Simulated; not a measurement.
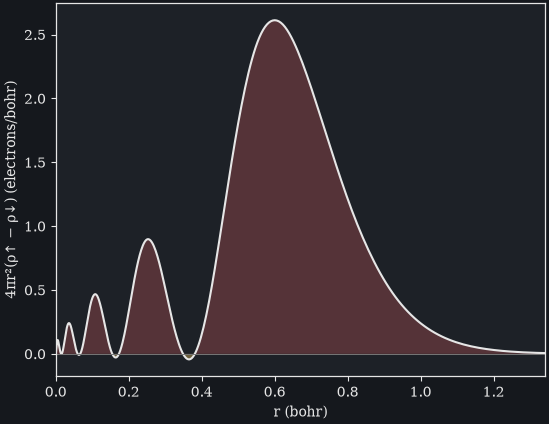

System: U³¹⁺ (Z = 92, 61 electrons), configuration [Kr] 4d10 4f14 5s1 (high spin). Level of theory: scalar-relativistic Kohn-Sham, PBEsol, spin-polarised, spherical densities, point nucleus. Computed with the in-house radial solver.

The plot shows the radial spin density.

Q: Read the plot.

Answer: The curve integrates to 1 unpaired electron, held by 5s (+1). Its largest value, 2.61 electrons/bohr, lies near r = 0.60 bohr. Regions of the opposite sign are negligible.

The run behind this needed 0.32 s (wall time) on one thread (processor not recorded).
